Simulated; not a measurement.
# SiNH$_{6}$F: molecular dynamics (part 2 of 2)

SiNH$_{6}$F; RKS PBE0-D4/def2-mTZVP.

Geometry of the input (Å):
```
Si 0.4246  -0.0714  0.3184
F  0.1019  -0.9143  -1.4372
H  1.1543  -1.2996  0.6905
H  0.9282  0.9868  1.2485
N  -1.2443  0.1388  0.4656
H  0.8714  0.0119  -1.4137
H  1.3209  0.7036  -0.8947
H  -1.9189  -0.3393  -0.1044
H  -1.6381  0.7835  1.1270
```

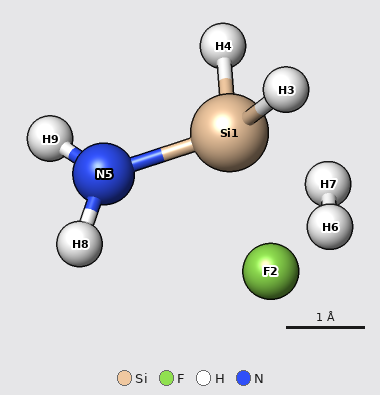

Figure 1. The geometry at step 20 of the log (ball-and-stick view, seen at a tilt; atoms are numbered from 1 in the order of the input).

## Trajectory as extended XYZ, continued
```
9
Properties=species:S:1:pos:R:3:forces:R:3 step=9 time_fs=9.0 energy=-12175.30025 temperature=60.4
Si    0.4211   -0.0765    0.3159    0.4583  -0.1944  -0.0702
F     0.1053   -0.9090   -1.4266   -0.2398   0.0376  -0.1430
H     1.2063   -1.2869    0.6576   -0.1232   0.0735   0.0981
H     0.9146    1.0033    1.2411   -0.0724  -0.0961  -0.1061
N    -1.2457    0.1328    0.4647   -0.2255   0.0442   0.0371
H     0.8344    0.0749   -1.4579    0.3818  -0.1540   0.1979
H     1.3868    0.6631   -0.9116   -0.2303   0.2237  -0.1376
H    -1.9656   -0.3135   -0.0799    0.1546  -0.0999  -0.0946
H    -1.6057    0.8322    1.0849   -0.1035   0.1654   0.2185
9
Properties=species:S:1:pos:R:3:forces:R:3 step=10 time_fs=10.0 energy=-12175.29538 temperature=57.0
Si    0.4215   -0.0774    0.3156    0.3793  -0.2010  -0.1014
F     0.1052   -0.9082   -1.4259   -0.2563  -0.0384  -0.0879
H     1.2099   -1.2870    0.6589   -0.1324   0.1006   0.0882
H     0.9119    1.0075    1.2427   -0.0723  -0.1369  -0.1630
N    -1.2466    0.1336    0.4661   -0.7520  -0.5045  -0.5771
H     0.8470    0.0720   -1.4560    0.3553  -0.0876   0.1633
H     1.3817    0.6668   -0.9225   -0.1479   0.2510  -0.0764
H    -1.9784   -0.3266   -0.0948    0.8435   0.4050   0.5035
H    -1.5976    0.8375    1.0830   -0.2173   0.2117   0.2508
9
Properties=species:S:1:pos:R:3:forces:R:3 step=11 time_fs=11.0 energy=-12175.28800 temperature=50.6
Si    0.4219   -0.0784    0.3152    0.2465  -0.2092  -0.1524
F     0.1050   -0.9073   -1.4252   -0.2671  -0.1166  -0.0166
H     1.2122   -1.2862    0.6611   -0.1265   0.1076   0.0799
H     0.9085    1.0104    1.2427   -0.0579  -0.1530  -0.2022
N    -1.2480    0.1341    0.4671   -0.9556  -0.6921  -0.7940
H     0.8630    0.0683   -1.4525    0.3200  -0.0109   0.1162
H     1.3752    0.6728   -0.9341   -0.0517   0.2748  -0.0110
H    -1.9831   -0.3359   -0.1049    1.1470   0.6776   0.8165
H    -1.5917    0.8449    1.0836   -0.2548   0.1218   0.1636
9
Properties=species:S:1:pos:R:3:forces:R:3 step=12 time_fs=12.0 energy=-12175.30131 temperature=64.8
Si    0.4225   -0.0794    0.3147    0.0632  -0.2196  -0.2238
F     0.1046   -0.9066   -1.4245   -0.2686  -0.1864   0.0706
H     1.2134   -1.2843    0.6639   -0.1061   0.0939   0.0743
H     0.9046    1.0119    1.2408   -0.0294  -0.1424  -0.2211
N    -1.2500    0.1341    0.4676   -0.7790  -0.5070  -0.5958
H     0.8820    0.0645   -1.4479    0.2815   0.0736   0.0655
H     1.3682    0.6815   -0.9458    0.0467   0.2881   0.0490
H    -1.9769   -0.3386   -0.1072    1.0184   0.6719   0.7915
H    -1.5881    0.8534    1.0856   -0.2268  -0.0722  -0.0102
9
Properties=species:S:1:pos:R:3:forces:R:3 step=13 time_fs=13.0 energy=-12175.32735 temperature=91.5
Si    0.4231   -0.0805    0.3142   -0.1596  -0.2375  -0.3168
F     0.1041   -0.9059   -1.4238   -0.2573  -0.2376   0.1734
H     1.2135   -1.2816    0.6675   -0.0740   0.0623   0.0717
H     0.9003    1.0120    1.2367    0.0113  -0.1056  -0.2194
N    -1.2526    0.1338    0.4676   -0.2072  -0.0382  -0.0627
H     0.9038    0.0614   -1.4426    0.2464   0.1662   0.0214
H     1.3617    0.6929   -0.9570    0.1357   0.2822   0.0934
H    -1.9609   -0.3350   -0.1019    0.4803   0.3865   0.4290
H    -1.5868    0.8612    1.0876   -0.1756  -0.2783  -0.1899
9
Properties=species:S:1:pos:R:3:forces:R:3 step=14 time_fs=14.0 energy=-12175.33816 temperature=103.0
Si    0.4236   -0.0817    0.3136   -0.4042  -0.2721  -0.4325
F     0.1035   -0.9053   -1.4231   -0.2316  -0.2634   0.2921
H     1.2129   -1.2782    0.6718   -0.0347   0.0190   0.0713
H     0.8962    1.0111    1.2305    0.0608  -0.0461  -0.1998
N    -1.2553    0.1335    0.4676    0.6729   0.5563   0.6469
H     0.9279    0.0599   -1.4371    0.2210   0.2701  -0.0076
H     1.3565    0.7071   -0.9674    0.2067   0.2494   0.1137
H    -1.9403   -0.3276   -0.0925   -0.3453  -0.1135  -0.1902
H    -1.5871    0.8664    1.0878   -0.1456  -0.3998  -0.2938
9
Properties=species:S:1:pos:R:3:forces:R:3 step=15 time_fs=15.0 energy=-12175.32864 temperature=95.4
Si    0.4240   -0.0830    0.3128   -0.6494  -0.3342  -0.5698
F     0.1028   -0.9049   -1.4221   -0.1932  -0.2621   0.4273
H     1.2119   -1.2747    0.6768    0.0062  -0.0273   0.0718
H     0.8926    1.0098    1.2225    0.1147   0.0292  -0.1680
N    -1.2575    0.1335    0.4680    1.5191   0.9916   1.2098
H     0.9542    0.0610   -1.4318    0.2105   0.3891  -0.0174
H     1.3532    0.7236   -0.9767    0.2576   0.1879   0.1055
H    -1.9230   -0.3213   -0.0850   -1.1019  -0.5988  -0.7866
H    -1.5888    0.8678    1.0852   -0.1635  -0.3753  -0.2727
9
Properties=species:S:1:pos:R:3:forces:R:3 step=16 time_fs=16.0 energy=-12175.33554 temperature=104.4
Si    0.4242   -0.0844    0.3119   -0.8752  -0.4323  -0.7231
F     0.1019   -0.9045   -1.4210   -0.1476  -0.2364   0.5808
H     1.2110   -1.2714    0.6825    0.0427  -0.0671   0.0710
H     0.8902    1.0087    1.2128    0.1681   0.1099  -0.1335
N    -1.2587    0.1342    0.4693    1.8201   0.9219   1.2077
H     0.9825    0.0658   -1.4265    0.2171   0.5221  -0.0102
H     1.3524    0.7420   -0.9850    0.2933   0.1059   0.0712
H    -1.9162   -0.3207   -0.0849   -1.2863  -0.7235  -0.9383
H    -1.5921    0.8655    1.0800   -0.2323  -0.2005  -0.1256
9
Properties=species:S:1:pos:R:3:forces:R:3 step=17 time_fs=17.0 energy=-12175.37443 temperature=144.9
Si    0.4241   -0.0860    0.3106   -1.0691  -0.5698  -0.8832
F     0.1010   -0.9044   -1.4196   -0.1018  -0.1906   0.7553
H     1.2106   -1.2687    0.6888    0.0692  -0.0915   0.0674
H     0.8893    1.0087    1.2018    0.2155   0.1832  -0.1086
N    -1.2587    0.1355    0.4714    1.4102   0.3111   0.5690
H     1.0129    0.0756   -1.4214    0.2395   0.6574   0.0037
H     1.3544    0.7614   -0.9926    0.3245   0.0247   0.0205
H    -1.9218   -0.3271   -0.0938   -0.7638  -0.3799  -0.5114
H    -1.5976    0.8614    1.0735   -0.3242   0.0554   0.0874
9
Properties=species:S:1:pos:R:3:forces:R:3 step=18 time_fs=18.0 energy=-12175.41379 temperature=188.1
Si    0.4236   -0.0877    0.3091   -1.2263  -0.7432  -1.0394
F     0.1000   -0.9043   -1.4177   -0.0613  -0.1266   0.9534
H     1.2108   -1.2670    0.6958    0.0817  -0.0949   0.0603
H     0.8905    1.0105    1.1898    0.2507   0.2355  -0.1060
N    -1.2577    0.1371    0.4739    0.6458  -0.4310  -0.2613
H     1.0456    0.0917   -1.4162    0.2710   0.7688   0.0072
H     1.3595    0.7810   -1.0000    0.3639  -0.0225  -0.0294
H    -1.9346   -0.3370   -0.1077    0.0541   0.1561   0.1605
H    -1.6063    0.8578    1.0679   -0.3797   0.2577   0.2548
9
Properties=species:S:1:pos:R:3:forces:R:3 step=19 time_fs=19.0 energy=-12175.44572 temperature=225.7
Si    0.4227   -0.0898    0.3072   -1.3447  -0.9402  -1.1810
F     0.0990   -0.9043   -1.4154   -0.0259  -0.0425   1.1750
H     1.2117   -1.2661    0.7034    0.0785  -0.0760   0.0500
H     0.8941    1.0145    1.1767    0.2689   0.2560  -0.1342
N    -1.2562    0.1384    0.4762   -0.0771  -0.8659  -0.7985
H     1.0809    0.1152   -1.4110    0.2981   0.8127  -0.0237
H     1.3681    0.8004   -1.0076    0.4237   0.0063  -0.0542
H    -1.9470   -0.3456   -0.1200    0.7125   0.5687   0.6910
H    -1.6185    0.8566    1.0647   -0.3340   0.2810   0.2756
9
Properties=species:S:1:pos:R:3:forces:R:3 step=20 time_fs=20.0 energy=-12175.49640 temperature=282.7
Si    0.4213   -0.0921    0.3049   -1.4210  -1.1393  -1.2996
F     0.0980   -0.9043   -1.4125    0.0124   0.0675   1.4134
H     1.2135   -1.2660    0.7115    0.0603  -0.0392   0.0375
H     0.9003    1.0209    1.1624    0.2670   0.2393  -0.1936
N    -1.2548    0.1390    0.4780   -0.5734  -0.8437  -0.8634
H     1.1191    0.1465   -1.4060    0.3003   0.7343  -0.1159
H     1.3808    0.8199   -1.0159    0.5113   0.1524  -0.0258
H    -1.9525   -0.3486   -0.1257    1.0117   0.7199   0.9072
H    -1.6340    0.8581    1.0642   -0.1686   0.1087   0.1400
9
Properties=species:S:1:pos:R:3:forces:R:3 step=21 time_fs=21.0 energy=-12175.57893 temperature=372.6
Si    0.4195   -0.0948    0.3022   -1.4496  -1.3117  -1.3911
F     0.0970   -0.9042   -1.4089    0.0672   0.2100   1.6535
H     1.2158   -1.2662    0.7199    0.0298   0.0074   0.0238
H     0.9091    1.0296    1.1462    0.2444   0.1866  -0.2746
N    -1.2538    0.1391    0.4792   -0.7511  -0.4536  -0.5160
H     1.1602    0.1848   -1.4021    0.2604   0.4980  -0.2833
H     1.3983    0.8408   -1.0243    0.6199   0.4274   0.0739
H    -1.9484   -0.3448   -0.1227    0.9124   0.5883   0.7773
H    -1.6511    0.8607    1.0650    0.0668  -0.1523  -0.0634
9
Properties=species:S:1:pos:R:3:forces:R:3 step=22 time_fs=22.0 energy=-12175.67720 temperature=479.3
Si    0.4171   -0.0980    0.2990   -1.4247  -1.4282  -1.4566
F     0.0960   -0.9041   -1.4044    0.1500   0.3846   1.8738
H     1.2184   -1.2664    0.7285   -0.0090   0.0537   0.0101
H     0.9202    1.0402    1.1274    0.2022   0.1057  -0.3605
N    -1.2533    0.1389    0.4800   -0.5442   0.1361   0.1048
H     1.2037    0.2279   -1.4009    0.1894   0.1601  -0.4900
H     1.4218    0.8659   -1.0321    0.7138   0.7511   0.2152
H    -1.9355   -0.3353   -0.1123    0.4346   0.1950   0.3221
H    -1.6675    0.8618    1.0652    0.2878  -0.3580  -0.2188
9
Properties=species:S:1:pos:R:3:forces:R:3 step=23 time_fs=23.0 energy=-12175.77041 temperature=582.0
Si    0.4142   -0.1017    0.2953   -1.3449  -1.4733  -1.5027
F     0.0951   -0.9037   -1.3990    0.2611   0.5790   2.0544
H     1.2209   -1.2661    0.7373   -0.0506   0.0903  -0.0022
H     0.9332    1.0517    1.1052    0.1444   0.0088  -0.4329
N    -1.2531    0.1387    0.4809   -0.0095   0.7307   0.8073
H     1.2491    0.2725   -1.4044    0.1432  -0.0809  -0.6237
H     1.4521    0.8981   -1.0378    0.7277   0.9181   0.2917
H    -1.9184   -0.3240   -0.0988   -0.2928  -0.3650  -0.3441
H    -1.6812    0.8595    1.0633    0.4214  -0.4077  -0.2478
9
Properties=species:S:1:pos:R:3:forces:R:3 step=24 time_fs=24.0 energy=-12175.86460 temperature=686.6
Si    0.4109   -0.1058    0.2911   -1.2205  -1.4553  -1.5386
F     0.0944   -0.9031   -1.3925    0.3880   0.7726   2.1864
H     1.2229   -1.2649    0.7460   -0.0890   0.1104  -0.0111
H     0.9476    1.0633    1.0788    0.0780  -0.0887  -0.4793
N    -1.2530    0.1391    0.4823    0.5362   1.0526   1.2622
H     1.2958    0.3162   -1.4138    0.1775  -0.0228  -0.5697
H     1.4894    0.9391   -1.0407    0.6195   0.7420   0.1888
H    -1.9042   -0.3162   -0.0886   -0.9166  -0.8428  -0.9119
H    -1.6908    0.8533    1.0590    0.4270  -0.2682  -0.1268
9
Properties=species:S:1:pos:R:3:forces:R:3 step=25 time_fs=25.0 energy=-12175.98269 temperature=814.1
Si    0.4072   -0.1105    0.2863   -1.0729  -1.4019  -1.5734
F     0.0938   -0.9021   -1.3850    0.5159   0.9486   2.2730
H     1.2241   -1.2626    0.7546   -0.1184   0.1101  -0.0143
H     0.9627    1.0741    1.0478    0.0120  -0.1721  -0.4966
N    -1.2525    0.1402    0.4847    0.6461   0.8281   1.1122
H     1.3441    0.3598   -1.4287    0.2765   0.2929  -0.3507
H     1.5325    0.9871   -1.0417    0.4306   0.2933  -0.0754
H    -1.8988   -0.3165   -0.0871   -0.9963  -0.9228  -0.9868
H    -1.6964    0.8445    1.0535    0.3066   0.0238   0.1120
9
Properties=species:S:1:pos:R:3:forces:R:3 step=26 time_fs=26.0 energy=-12176.11674 temperature=956.0
Si    0.4031   -0.1156    0.2810   -0.9252  -1.3418  -1.6128
F     0.0935   -0.9006   -1.3763    0.6353   1.0986   2.3215
H     1.2241   -1.2593    0.7630   -0.1359   0.0887  -0.0098
H     0.9779    1.0832    1.0122   -0.0454  -0.2308  -0.4896
N    -1.2516    0.1419    0.4877    0.2124   0.1202   0.3903
H     1.3950    0.4060   -1.4470    0.3709   0.6210  -0.1125
H     1.5797    1.0379   -1.0435    0.2509  -0.1596  -0.3569
H    -1.9029   -0.3255   -0.0951   -0.4817  -0.5502  -0.5054
H    -1.6990    0.8360    1.0491    0.1186   0.3541   0.3752
9
Properties=species:S:1:pos:R:3:forces:R:3 step=27 time_fs=27.0 energy=-12176.23930 temperature=1085.4
Si    0.3987   -0.1212    0.2752   -0.7931  -1.2904  -1.6518
F     0.0935   -0.8985   -1.3664    0.7430   1.2206   2.3345
H     1.2228   -1.2552    0.7714   -0.1420   0.0492   0.0030
H     0.9926    1.0900    0.9720   -0.0889  -0.2607  -0.4665
N    -1.2505    0.1436    0.4911   -0.4624  -0.6291  -0.4203
H     1.4493    0.4580   -1.4662    0.4048   0.7512   0.0082
H     1.6291    1.0869   -1.0487    0.1449  -0.3952  -0.5181
H    -1.9116   -0.3398   -0.1078    0.2202   0.0004   0.1833
H    -1.7004    0.8309    1.0483   -0.0265   0.5542   0.5276
9
Properties=species:S:1:pos:R:3:forces:R:3 step=28 time_fs=28.0 energy=-12176.35379 temperature=1203.7
Si    0.3941   -0.1272    0.2689   -0.6829  -1.2489  -1.6736
F     0.0939   -0.8959   -1.3554    0.8376   1.3116   2.3057
H     1.2202   -1.2506    0.7797   -0.1398  -0.0027   0.0237
H     1.0064    1.0943    0.9275   -0.1160  -0.2621  -0.4340
N    -1.2498    0.1449    0.4941   -1.0780  -1.0145  -0.8707
H     1.5072    0.5170   -1.4853    0.3574   0.5967  -0.0613
H     1.6798    1.1320   -1.0589    0.1346  -0.3242  -0.4851
H    -1.9181   -0.3541   -0.1188    0.7192   0.4432   0.7236
H    -1.7021    0.8310    1.0526   -0.0321   0.5009   0.4717
9
Properties=species:S:1:pos:R:3:forces:R:3 step=29 time_fs=29.0 energy=-12176.47653 temperature=1325.8
Si    0.3892   -0.1336    0.2619   -0.5926  -1.2087  -1.6596
F     0.0947   -0.8925   -1.3433    0.9153   1.3651   2.2236
H     1.2162   -1.2460    0.7882   -0.1335  -0.0598   0.0506
H     1.0191    1.0962    0.8790   -0.1254  -0.2376  -0.3962
N    -1.2497    0.1455    0.4965   -1.4717  -0.9367  -0.8340
H     1.5683    0.5815   -1.5049    0.2395   0.1866  -0.3249
H     1.7315    1.1738   -1.0736    0.2063   0.0227  -0.2504
H    -1.9178   -0.3641   -0.1228    0.8623   0.6475   0.9605
H    -1.7042    0.8360    1.0613    0.0998   0.2211   0.2303
9
Properties=species:S:1:pos:R:3:forces:R:3 step=30 time_fs=30.0 energy=-12176.60760 temperature=1452.1
Si    0.3842   -0.1404    0.2545   -0.5157  -1.1581  -1.5956
F     0.0960   -0.8886   -1.3301    0.9699   1.3713   2.0769
H     1.2110   -1.2420    0.7972   -0.1276  -0.1129   0.0807
H     1.0305    1.0957    0.8271   -0.1183  -0.1926  -0.3549
N    -1.2507    0.1455    0.4984   -1.5228  -0.5189  -0.4081
H     1.6314    0.6473   -1.5275    0.1084  -0.2801  -0.6602
H     1.7848    1.2156   -1.0907    0.2995   0.4428   0.0688
H    -1.9092   -0.3678   -0.1177    0.6326   0.5796   0.8629
H    -1.7052    0.8431    1.0722    0.2740  -0.1310  -0.0705
```

## Key numbers

| quantity | value |
| --- | --- |
| outcome | finished |
| mean temperature over the second half | 625 K |
| trajectory | 30 steps, 30 fs |
| ensemble | nvt_nose_hoover |
| temperature in the input | 100 K |
| time step | 1.0 fs |
| potential energy (last step) | −12176.6076 eV |
| mean-field energy (last step) | −12176.5018 eV |
| dispersion energy (last step) | −0.1058 eV |
| SCF solution under orbital rotations (last step) | stable |
| largest force (length of the vector) (last step) | 2.671 eV/Å |
| dipole moment (last step) | 2.35 D |
| hardware | 2 threads of Arm Neoverse V2, 23 GiB of memory available, shared host |
| wall time | 36 s (CPU time 68 s) |
| peak memory | 0.4 GiB |

So short a trajectory is not equilibrated. The mean temperature stays far from the 100 K of the thermostat over the second half: the run isn't equilibrated.
